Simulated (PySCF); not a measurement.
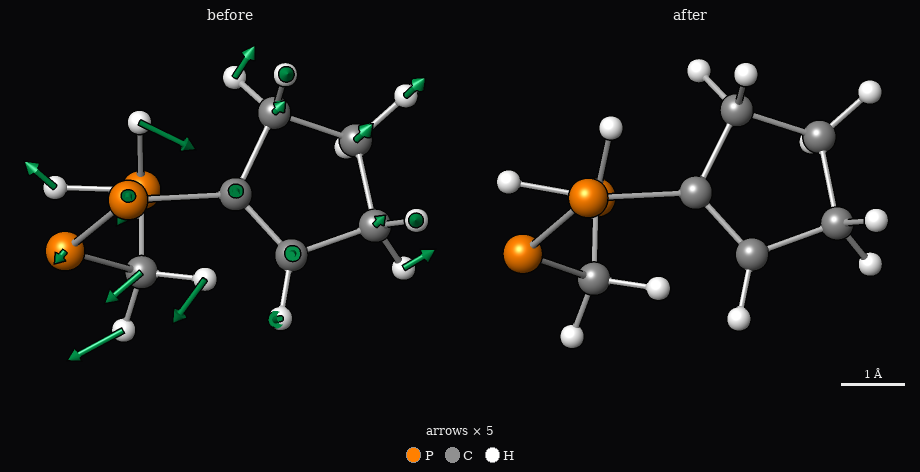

The structure of C$_{6}$H$_{11}$P$_{3}$ before (left) and after (right) a relaxation, at one scale. The green arrows give the displacements, magnified 5 times.

A ball-and-stick model, seen from a free direction.

The start comes from GFN2-xTB.

All numbers below come from PBE0-D3(BJ)/def2-SVP geometry optimisation, gas phase (PySCF 2.14.0, density-fitted response routines). 

What changed between the two?

Over 7 geometry steps the energy falls by 0.076 eV. The largest force component goes from 0.78 to 0.023 eV/Å. The forces were under the threshold at step 4 (counted from 0), but the run went on from there. The largest moves after the best rigid fit, 0.21 Å, are those of H atoms. By element the largest moves are H 0.21 Å, C 0.16 Å, P 0.15 Å. Among the contacts that change: H–P 1.395 → 1.431 Å, C–P 1.869 → 1.849 Å, C–H 1.078 → 1.094 Å, C–C 1.331 → 1.346 Å.

Run time: the PBE0-D3(BJ)/def2-SVP geometry optimisation behind this (20 atoms in its input) took 5 min on one thread (processor not recorded).
